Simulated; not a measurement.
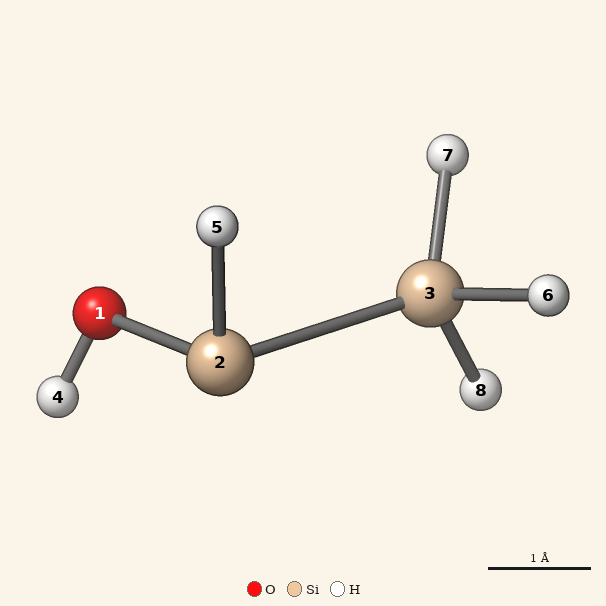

Orthographic view with a scale bar. State: charge −1, singlet. The geometry was computed by an optimisation with PBE-D4/def2-SVPD. No frequency run is at hand to confirm it as a minimum.

Reconstruct the coordinates (Å) as seen: x to the right, y up, z towards the viewer, origin at the mean of the atomic positions.

```xyz
8
H5OSi2
O   -2.10  -0.09  -0.40
Si  -0.91  -0.57   0.88
Si   1.16   0.10  -0.17
H   -2.51  -0.91  -0.70
H   -0.94   0.76   1.69
H    2.32   0.08   0.82
H    1.33   1.47  -0.86
H    1.65  -0.84  -1.26
```

Timing: a run of the calculation behind this (8 atoms in its input) took 75 s (wall time) on 2 threads of Arm Neoverse V2. The host was shared, and the program was a development build.
